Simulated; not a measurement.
# WH2Cl5F: molecular dynamics (part 1 of 4)

System: WH2Cl5F.
Method: RKS PBE/def2-SVP.

It belongs to a series of runs on one base structure; here: dynamics from the highest image of the converged band. Figures and captions count atoms from 1; the log counts them from 0 in places.

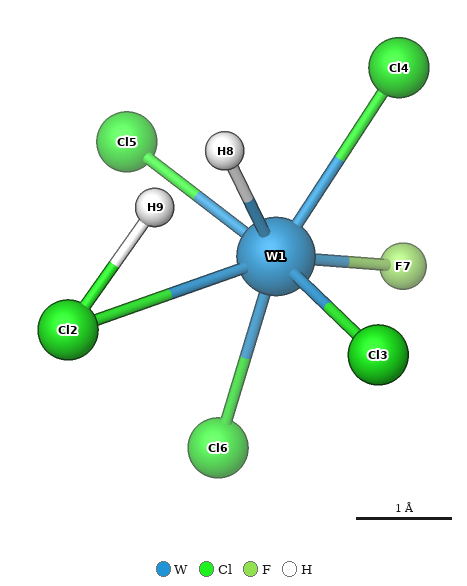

Fig. 1: The starting structure (ball-and-stick view, seen at a tilt; atoms are numbered from 1 in the order of the input). Sticks mark near contacts. Bond lengths as drawn: Cl–H 1.59 Å, Cl–W 2.29 to 2.72 Å, F–W 1.88 Å and H–W 1.83 Å.

### Input
```yaml
crystal:
  periodic: [false, false, false]
  atoms:
    - { symbol: W, position_ang: [0.19553, 0.132785, -0.054751] }
    - { symbol: Cl, position_ang: [0.519756, -0.528658, 2.558437] }
    - { symbol: Cl, position_ang: [2.487698, 0.029865, -0.02202] }
    - { symbol: Cl, position_ang: [0.295526, 2.343844, -0.981536] }
    - { symbol: Cl, position_ang: [-1.961343, 0.495285, 0.639667] }
    - { symbol: Cl, position_ang: [-0.041595, -2.184013, -0.041296] }
    - { symbol: F, position_ang: [-0.113855, -0.14641, -1.88289] }
    - { symbol: H, position_ang: [0.506877, 1.511313, 1.104603] }
    - { symbol: H, position_ang: [0.552905, 0.889388, 1.848988] }
basis:
  gaussian: { orbitals: def2-SVP }
hamiltonian:
  xc: pbe
md:
  timestep: 0.5
  n_steps: 200
  ensemble: nve
  temperature: 100.0
  initial_velocities: maxwell_boltzmann
  seed: 3931
```

Hardware: 4 threads of Intel Xeon @ 2.50GHz (Skylake/Cascade Lake), 32 GiB of memory available, shared host.

Run as:
```bash
dft run input.yaml --threads 4 --pin off --max-ram 5120MiB --backend cpu --events-out ev --progress --plain --runs-dir out
```

### Output
```
Engine: dft, x86_64-unknown-linux-gnu
Functional definition: PBE
  parameter kappa = 0.804
  parameter beta = 0.06672455060314922
  exchange = pbe_x(kappa = kappa, mu = beta*pi^2/3)
  correlation = pbe_c(beta = beta)
1546 factors; their error is unknown
mean field evaluation 1: about -67139.6792 eV, gradient 4.9e1 eV
mean field evaluation 2: about -66926.9844 eV, gradient 3.1e2 eV
mean field evaluation 4: about -67141.8382 eV, gradient 3.8e1 eV
mean field evaluation 8: about -67144.9063 eV, gradient 5.2e-1 eV
mean field evaluation 16: about -67144.8093 eV, gradient 6.7e-3 eV
mean field -67144.80932295 eV, -2467.5262302319 hartree, gradient 4.6e-5 eV, S^2 0.000000; 0 other end points of the search recorded, 0 dependent functions left out
the calculation of the forces begins
reference -67144.80939380 eV, -2467.5262328356 hartree; 55, 55 occupied and 91, 91 virtual orbitals, 1546 factors
md step     0: t =     0.00 fs  T =   100.0 K  F+E_penalty+E_count = -67144.80932295 eV  E_kin = 0.090482 eV  conserved = -67144.71884095 eV  (36 SCF iters)
these checks for a lower state are left out or cut short: starts, cluster_reference, orbital_swaps, neighbouring_geometries, increment
1546 factors; their error is unknown
mean field -67144.80915730 eV, -2467.5262241443 hartree, gradient 2.0e-5 eV, S^2 0.000000; 0 other end points of the search recorded, 0 dependent functions left out
the calculation of the forces begins
reference -67144.80922813 eV, -2467.5262267475 hartree; 55, 55 occupied and 91, 91 virtual orbitals, 1546 factors
md step     1: t =     0.50 fs  T =    99.8 K  F+E_penalty+E_count = -67144.80915730 eV  E_kin = 0.090317 eV  conserved = -67144.71884017 eV  (36 SCF iters)
[... from here on the SCF iterations and repeated set-up lines of each step are left out, up to the last step ...]
md step     2: t =     1.00 fs  T =    99.0 K  F+E_penalty+E_count = -67144.80837683 eV  E_kin = 0.089539 eV  conserved = -67144.71883757 eV  (36 SCF iters)
md step     3: t =     1.50 fs  T =    97.5 K  F+E_penalty+E_count = -67144.80702375 eV  E_kin = 0.088190 eV  conserved = -67144.71883373 eV  (36 SCF iters)
md step     4: t =     2.00 fs  T =    95.4 K  F+E_penalty+E_count = -67144.80516248 eV  E_kin = 0.086334 eV  conserved = -67144.71882867 eV  (37 SCF iters)
md step     5: t =     2.50 fs  T =    92.9 K  F+E_penalty+E_count = -67144.80287444 eV  E_kin = 0.084051 eV  conserved = -67144.71882306 eV  (36 SCF iters)
md step     6: t =     3.00 fs  T =    90.0 K  F+E_penalty+E_count = -67144.80024967 eV  E_kin = 0.081432 eV  conserved = -67144.71881761 eV  (36 SCF iters)
md step     7: t =     3.50 fs  T =    86.8 K  F+E_penalty+E_count = -67144.79737800 eV  E_kin = 0.078566 eV  conserved = -67144.71881245 eV  (36 SCF iters)
md step     8: t =     4.00 fs  T =    83.5 K  F+E_penalty+E_count = -67144.79434253 eV  E_kin = 0.075534 eV  conserved = -67144.71880810 eV  (36 SCF iters)
md step     9: t =     4.50 fs  T =    80.0 K  F+E_penalty+E_count = -67144.79121298 eV  E_kin = 0.072408 eV  conserved = -67144.71880486 eV  (36 SCF iters)
md step    10: t =     5.00 fs  T =    76.5 K  F+E_penalty+E_count = -67144.78804193 eV  E_kin = 0.069239 eV  conserved = -67144.71880253 eV  (36 SCF iters)
md step    11: t =     5.50 fs  T =    73.0 K  F+E_penalty+E_count = -67144.78486498 eV  E_kin = 0.066064 eV  conserved = -67144.71880133 eV  (36 SCF iters)
md step    12: t =     6.00 fs  T =    69.5 K  F+E_penalty+E_count = -67144.78170165 eV  E_kin = 0.062901 eV  conserved = -67144.71880081 eV  (36 SCF iters)
md step    13: t =     6.50 fs  T =    66.0 K  F+E_penalty+E_count = -67144.77856069 eV  E_kin = 0.059760 eV  conserved = -67144.71880078 eV  (36 SCF iters)
md step    14: t =     7.00 fs  T =    62.6 K  F+E_penalty+E_count = -67144.77544510 eV  E_kin = 0.056645 eV  conserved = -67144.71880052 eV  (36 SCF iters)
md step    15: t =     7.50 fs  T =    59.2 K  F+E_penalty+E_count = -67144.77235937 eV  E_kin = 0.053560 eV  conserved = -67144.71879973 eV  (36 SCF iters)
md step    16: t =     8.00 fs  T =    55.8 K  F+E_penalty+E_count = -67144.76931502 eV  E_kin = 0.050517 eV  conserved = -67144.71879839 eV  (36 SCF iters)
md step    17: t =     8.50 fs  T =    52.5 K  F+E_penalty+E_count = -67144.76633368 eV  E_kin = 0.047538 eV  conserved = -67144.71879572 eV  (36 SCF iters)
md step    18: t =     9.00 fs  T =    49.4 K  F+E_penalty+E_count = -67144.76345193 eV  E_kin = 0.044659 eV  conserved = -67144.71879297 eV  (36 SCF iters)
md step    19: t =     9.50 fs  T =    46.3 K  F+E_penalty+E_count = -67144.76071662 eV  E_kin = 0.041927 eV  conserved = -67144.71878930 eV  (34 SCF iters)
md step    20: t =    10.00 fs  T =    43.5 K  F+E_penalty+E_count = -67144.75818665 eV  E_kin = 0.039401 eV  conserved = -67144.71878610 eV  (36 SCF iters)
md step    21: t =    10.50 fs  T =    41.0 K  F+E_penalty+E_count = -67144.75592350 eV  E_kin = 0.037141 eV  conserved = -67144.71878212 eV  (36 SCF iters)
md step    22: t =    11.00 fs  T =    38.9 K  F+E_penalty+E_count = -67144.75399084 eV  E_kin = 0.035212 eV  conserved = -67144.71877864 eV  (36 SCF iters)
md step    23: t =    11.50 fs  T =    37.2 K  F+E_penalty+E_count = -67144.75244463 eV  E_kin = 0.033669 eV  conserved = -67144.71877551 eV  (37 SCF iters)
md step    24: t =    12.00 fs  T =    36.0 K  F+E_penalty+E_count = -67144.75133063 eV  E_kin = 0.032557 eV  conserved = -67144.71877390 eV  (36 SCF iters)
md step    25: t =    12.50 fs  T =    35.3 K  F+E_penalty+E_count = -67144.75067742 eV  E_kin = 0.031904 eV  conserved = -67144.71877315 eV  (36 SCF iters)
md step    26: t =    13.00 fs  T =    35.1 K  F+E_penalty+E_count = -67144.75049736 eV  E_kin = 0.031724 eV  conserved = -67144.71877347 eV  (37 SCF iters)
md step    27: t =    13.50 fs  T =    35.4 K  F+E_penalty+E_count = -67144.75078558 eV  E_kin = 0.032011 eV  conserved = -67144.71877470 eV  (36 SCF iters)
md step    28: t =    14.00 fs  T =    36.2 K  F+E_penalty+E_count = -67144.75152290 eV  E_kin = 0.032746 eV  conserved = -67144.71877660 eV  (36 SCF iters)
md step    29: t =    14.50 fs  T =    37.5 K  F+E_penalty+E_count = -67144.75267982 eV  E_kin = 0.033901 eV  conserved = -67144.71877880 eV  (36 SCF iters)
md step    30: t =    15.00 fs  T =    39.2 K  F+E_penalty+E_count = -67144.75422151 eV  E_kin = 0.035440 eV  conserved = -67144.71878109 eV  (36 SCF iters)
md step    31: t =    15.50 fs  T =    41.3 K  F+E_penalty+E_count = -67144.75611214 eV  E_kin = 0.037329 eV  conserved = -67144.71878355 eV  (35 SCF iters)
md step    32: t =    16.00 fs  T =    43.7 K  F+E_penalty+E_count = -67144.75831640 eV  E_kin = 0.039531 eV  conserved = -67144.71878563 eV  (35 SCF iters)
md step    33: t =    16.50 fs  T =    46.4 K  F+E_penalty+E_count = -67144.76080107 eV  E_kin = 0.042013 eV  conserved = -67144.71878778 eV  (36 SCF iters)
md step    34: t =    17.00 fs  T =    49.4 K  F+E_penalty+E_count = -67144.76353118 eV  E_kin = 0.044741 eV  conserved = -67144.71879030 eV  (36 SCF iters)
md step    35: t =    17.50 fs  T =    52.7 K  F+E_penalty+E_count = -67144.76646556 eV  E_kin = 0.047672 eV  conserved = -67144.71879352 eV  (36 SCF iters)
md step    36: t =    18.00 fs  T =    56.1 K  F+E_penalty+E_count = -67144.76955175 eV  E_kin = 0.050754 eV  conserved = -67144.71879769 eV  (36 SCF iters)
md step    37: t =    18.50 fs  T =    59.6 K  F+E_penalty+E_count = -67144.77272238 eV  E_kin = 0.053920 eV  conserved = -67144.71880284 eV  (36 SCF iters)
md step    38: t =    19.00 fs  T =    63.1 K  F+E_penalty+E_count = -67144.77589447 eV  E_kin = 0.057086 eV  conserved = -67144.71880847 eV  (34 SCF iters)
md step    39: t =    19.50 fs  T =    66.5 K  F+E_penalty+E_count = -67144.77897421 eV  E_kin = 0.060160 eV  conserved = -67144.71881467 eV  (36 SCF iters)
md step    40: t =    20.00 fs  T =    69.7 K  F+E_penalty+E_count = -67144.78186246 eV  E_kin = 0.063042 eV  conserved = -67144.71882051 eV  (36 SCF iters)
md step    41: t =    20.50 fs  T =    72.5 K  F+E_penalty+E_count = -67144.78446544 eV  E_kin = 0.065640 eV  conserved = -67144.71882541 eV  (36 SCF iters)
md step    42: t =    21.00 fs  T =    75.0 K  F+E_penalty+E_count = -67144.78670319 eV  E_kin = 0.067875 eV  conserved = -67144.71882820 eV  (37 SCF iters)
md step    43: t =    21.50 fs  T =    77.0 K  F+E_penalty+E_count = -67144.78851982 eV  E_kin = 0.069690 eV  conserved = -67144.71882982 eV  (36 SCF iters)
md step    44: t =    22.00 fs  T =    78.5 K  F+E_penalty+E_count = -67144.78988426 eV  E_kin = 0.071054 eV  conserved = -67144.71882978 eV  (36 SCF iters)
md step    45: t =    22.50 fs  T =    79.5 K  F+E_penalty+E_count = -67144.79079328 eV  E_kin = 0.071965 eV  conserved = -67144.71882869 eV  (36 SCF iters)
md step    46: t =    23.00 fs  T =    80.1 K  F+E_penalty+E_count = -67144.79126622 eV  E_kin = 0.072440 eV  conserved = -67144.71882607 eV  (36 SCF iters)
md step    47: t =    23.50 fs  T =    80.1 K  F+E_penalty+E_count = -67144.79134193 eV  E_kin = 0.072519 eV  conserved = -67144.71882276 eV  (37 SCF iters)
md step    48: t =    24.00 fs  T =    79.9 K  F+E_penalty+E_count = -67144.79107008 eV  E_kin = 0.072251 eV  conserved = -67144.71881921 eV  (36 SCF iters)
md step    49: t =    24.50 fs  T =    79.2 K  F+E_penalty+E_count = -67144.79050415 eV  E_kin = 0.071689 eV  conserved = -67144.71881564 eV  (37 SCF iters)
md step    50: t =    25.00 fs  T =    78.3 K  F+E_penalty+E_count = -67144.78969538 eV  E_kin = 0.070883 eV  conserved = -67144.71881265 eV  (36 SCF iters)
md step    51: t =    25.50 fs  T =    77.2 K  F+E_penalty+E_count = -67144.78868700 eV  E_kin = 0.069876 eV  conserved = -67144.71881056 eV  (36 SCF iters)
md step    52: t =    26.00 fs  T =    75.9 K  F+E_penalty+E_count = -67144.78751058 eV  E_kin = 0.068701 eV  conserved = -67144.71880931 eV  (36 SCF iters)
md step    53: t =    26.50 fs  T =    74.5 K  F+E_penalty+E_count = -67144.78618473 eV  E_kin = 0.067376 eV  conserved = -67144.71880889 eV  (36 SCF iters)
md step    54: t =    27.00 fs  T =    72.8 K  F+E_penalty+E_count = -67144.78471540 eV  E_kin = 0.065906 eV  conserved = -67144.71880940 eV  (36 SCF iters)
md step    55: t =    27.50 fs  T =    71.0 K  F+E_penalty+E_count = -67144.78309669 eV  E_kin = 0.064286 eV  conserved = -67144.71881022 eV  (37 SCF iters)
md step    56: t =    28.00 fs  T =    69.1 K  F+E_penalty+E_count = -67144.78131559 eV  E_kin = 0.062504 eV  conserved = -67144.71881160 eV  (36 SCF iters)
md step    57: t =    28.50 fs  T =    66.9 K  F+E_penalty+E_count = -67144.77935392 eV  E_kin = 0.060541 eV  conserved = -67144.71881268 eV  (37 SCF iters)
md step    58: t =    29.00 fs  T =    64.5 K  F+E_penalty+E_count = -67144.77719488 eV  E_kin = 0.058381 eV  conserved = -67144.71881345 eV  (36 SCF iters)
md step    59: t =    29.50 fs  T =    61.9 K  F+E_penalty+E_count = -67144.77482630 eV  E_kin = 0.056013 eV  conserved = -67144.71881367 eV  (36 SCF iters)
md step    60: t =    30.00 fs  T =    59.1 K  F+E_penalty+E_count = -67144.77224496 eV  E_kin = 0.053432 eV  conserved = -67144.71881314 eV  (36 SCF iters)
md step    61: t =    30.50 fs  T =    56.0 K  F+E_penalty+E_count = -67144.76945960 eV  E_kin = 0.050648 eV  conserved = -67144.71881177 eV  (36 SCF iters)
md step    62: t =    31.00 fs  T =    52.7 K  F+E_penalty+E_count = -67144.76649262 eV  E_kin = 0.047683 eV  conserved = -67144.71880948 eV  (36 SCF iters)
md step    63: t =    31.50 fs  T =    49.3 K  F+E_penalty+E_count = -67144.76338057 eV  E_kin = 0.044574 eV  conserved = -67144.71880642 eV  (37 SCF iters)
md step    64: t =    32.00 fs  T =    45.7 K  F+E_penalty+E_count = -67144.76017283 eV  E_kin = 0.041370 eV  conserved = -67144.71880268 eV  (37 SCF iters)
md step    65: t =    32.50 fs  T =    42.1 K  F+E_penalty+E_count = -67144.75692949 eV  E_kin = 0.038131 eV  conserved = -67144.71879849 eV  (37 SCF iters)
md step    66: t =    33.00 fs  T =    38.6 K  F+E_penalty+E_count = -67144.75371810 eV  E_kin = 0.034924 eV  conserved = -67144.71879405 eV  (36 SCF iters)
md step    67: t =    33.50 fs  T =    35.2 K  F+E_penalty+E_count = -67144.75061060 eV  E_kin = 0.031820 eV  conserved = -67144.71879015 eV  (36 SCF iters)
md step    68: t =    34.00 fs  T =    31.9 K  F+E_penalty+E_count = -67144.74767730 eV  E_kin = 0.028891 eV  conserved = -67144.71878593 eV  (37 SCF iters)
md step    69: t =    34.50 fs  T =    29.0 K  F+E_penalty+E_count = -67144.74498641 eV  E_kin = 0.026205 eV  conserved = -67144.71878189 eV  (37 SCF iters)
md step    70: t =    35.00 fs  T =    26.3 K  F+E_penalty+E_count = -67144.74259950 eV  E_kin = 0.023821 eV  conserved = -67144.71877870 eV  (37 SCF iters)
md step    71: t =    35.50 fs  T =    24.1 K  F+E_penalty+E_count = -67144.74056789 eV  E_kin = 0.021792 eV  conserved = -67144.71877621 eV  (38 SCF iters)
md step    72: t =    36.00 fs  T =    22.3 K  F+E_penalty+E_count = -67144.73893151 eV  E_kin = 0.020157 eV  conserved = -67144.71877453 eV  (38 SCF iters)
md step    73: t =    36.50 fs  T =    20.9 K  F+E_penalty+E_count = -67144.73771697 eV  E_kin = 0.018943 eV  conserved = -67144.71877376 eV  (38 SCF iters)
md step    74: t =    37.00 fs  T =    20.1 K  F+E_penalty+E_count = -67144.73693652 eV  E_kin = 0.018163 eV  conserved = -67144.71877390 eV  (38 SCF iters)
md step    75: t =    37.50 fs  T =    19.7 K  F+E_penalty+E_count = -67144.73658777 eV  E_kin = 0.017813 eV  conserved = -67144.71877494 eV  (37 SCF iters)
md step    76: t =    38.00 fs  T =    19.8 K  F+E_penalty+E_count = -67144.73665410 eV  E_kin = 0.017877 eV  conserved = -67144.71877679 eV  (37 SCF iters)
md step    77: t =    38.50 fs  T =    20.3 K  F+E_penalty+E_count = -67144.73710568 eV  E_kin = 0.018327 eV  conserved = -67144.71877902 eV  (37 SCF iters)
md step    78: t =    39.00 fs  T =    21.1 K  F+E_penalty+E_count = -67144.73790285 eV  E_kin = 0.019121 eV  conserved = -67144.71878204 eV  (37 SCF iters)
md step    79: t =    39.50 fs  T =    22.3 K  F+E_penalty+E_count = -67144.73899731 eV  E_kin = 0.020212 eV  conserved = -67144.71878532 eV  (37 SCF iters)
md step    80: t =    40.00 fs  T =    23.8 K  F+E_penalty+E_count = -67144.74033708 eV  E_kin = 0.021548 eV  conserved = -67144.71878860 eV  (36 SCF iters)
md step    81: t =    40.50 fs  T =    25.5 K  F+E_penalty+E_count = -67144.74187022 eV  E_kin = 0.023079 eV  conserved = -67144.71879167 eV  (36 SCF iters)
md step    82: t =    41.00 fs  T =    27.4 K  F+E_penalty+E_count = -67144.74354881 eV  E_kin = 0.024755 eV  conserved = -67144.71879419 eV  (37 SCF iters)
md step    83: t =    41.50 fs  T =    29.3 K  F+E_penalty+E_count = -67144.74533288 eV  E_kin = 0.026537 eV  conserved = -67144.71879604 eV  (37 SCF iters)
md step    84: t =    42.00 fs  T =    31.4 K  F+E_penalty+E_count = -67144.74719315 eV  E_kin = 0.028396 eV  conserved = -67144.71879709 eV  (36 SCF iters)
md step    85: t =    42.50 fs  T =    33.5 K  F+E_penalty+E_count = -67144.74911220 eV  E_kin = 0.030315 eV  conserved = -67144.71879677 eV  (36 SCF iters)
md step    86: t =    43.00 fs  T =    35.7 K  F+E_penalty+E_count = -67144.75108699 eV  E_kin = 0.032291 eV  conserved = -67144.71879630 eV  (36 SCF iters)
md step    87: t =    43.50 fs  T =    37.9 K  F+E_penalty+E_count = -67144.75312418 eV  E_kin = 0.034329 eV  conserved = -67144.71879529 eV  (36 SCF iters)
md step    88: t =    44.00 fs  T =    40.3 K  F+E_penalty+E_count = -67144.75523952 eV  E_kin = 0.036446 eV  conserved = -67144.71879400 eV  (35 SCF iters)
md step    89: t =    44.50 fs  T =    42.7 K  F+E_penalty+E_count = -67144.75745323 eV  E_kin = 0.038660 eV  conserved = -67144.71879274 eV  (36 SCF iters)
md step    90: t =    45.00 fs  T =    45.3 K  F+E_penalty+E_count = -67144.75978532 eV  E_kin = 0.040993 eV  conserved = -67144.71879210 eV  (35 SCF iters)
md step    91: t =    45.50 fs  T =    48.0 K  F+E_penalty+E_count = -67144.76224937 eV  E_kin = 0.043457 eV  conserved = -67144.71879189 eV  (36 SCF iters)
md step    92: t =    46.00 fs  T =    50.9 K  F+E_penalty+E_count = -67144.76484913 eV  E_kin = 0.046057 eV  conserved = -67144.71879261 eV  (36 SCF iters)
md step    93: t =    46.50 fs  T =    53.9 K  F+E_penalty+E_count = -67144.76757374 eV  E_kin = 0.048779 eV  conserved = -67144.71879443 eV  (36 SCF iters)
md step    94: t =    47.00 fs  T =    57.0 K  F+E_penalty+E_count = -67144.77039553 eV  E_kin = 0.051598 eV  conserved = -67144.71879736 eV  (36 SCF iters)
md step    95: t =    47.50 fs  T =    60.2 K  F+E_penalty+E_count = -67144.77326968 eV  E_kin = 0.054468 eV  conserved = -67144.71880130 eV  (37 SCF iters)
md step    96: t =    48.00 fs  T =    63.4 K  F+E_penalty+E_count = -67144.77613576 eV  E_kin = 0.057330 eV  conserved = -67144.71880603 eV  (36 SCF iters)
md step    97: t =    48.50 fs  T =    66.4 K  F+E_penalty+E_count = -67144.77892129 eV  E_kin = 0.060110 eV  conserved = -67144.71881122 eV  (36 SCF iters)
md step    98: t =    49.00 fs  T =    69.3 K  F+E_penalty+E_count = -67144.78154667 eV  E_kin = 0.062730 eV  conserved = -67144.71881654 eV  (36 SCF iters)
md step    99: t =    49.50 fs  T =    72.0 K  F+E_penalty+E_count = -67144.78393080 eV  E_kin = 0.065109 eV  conserved = -67144.71882149 eV  (38 SCF iters)
md step   100: t =    50.00 fs  T =    74.2 K  F+E_penalty+E_count = -67144.78599721 eV  E_kin = 0.067171 eV  conserved = -67144.71882588 eV  (36 SCF iters)
md step   101: t =    50.50 fs  T =    76.1 K  F+E_penalty+E_count = -67144.78767860 eV  E_kin = 0.068849 eV  conserved = -67144.71882944 eV  (36 SCF iters)
md step   102: t =    51.00 fs  T =    77.5 K  F+E_penalty+E_count = -67144.78892042 eV  E_kin = 0.070089 eV  conserved = -67144.71883177 eV  (36 SCF iters)
md step   103: t =    51.50 fs  T =    78.3 K  F+E_penalty+E_count = -67144.78968374 eV  E_kin = 0.070851 eV  conserved = -67144.71883319 eV  (37 SCF iters)
md step   104: t =    52.00 fs  T =    78.6 K  F+E_penalty+E_count = -67144.78994496 eV  E_kin = 0.071111 eV  conserved = -67144.71883394 eV  (36 SCF iters)
md step   105: t =    52.50 fs  T =    78.3 K  F+E_penalty+E_count = -67144.78969566 eV  E_kin = 0.070861 eV  conserved = -67144.71883448 eV  (36 SCF iters)
```

Cost: the PBE/def2-SVP dynamics run behind this (9 atoms in its input) needed 7.8 min on 4 threads of Intel Xeon Platinum 8259CL (Skylake/Cascade Lake). The machine was shared, and the program was a development build.
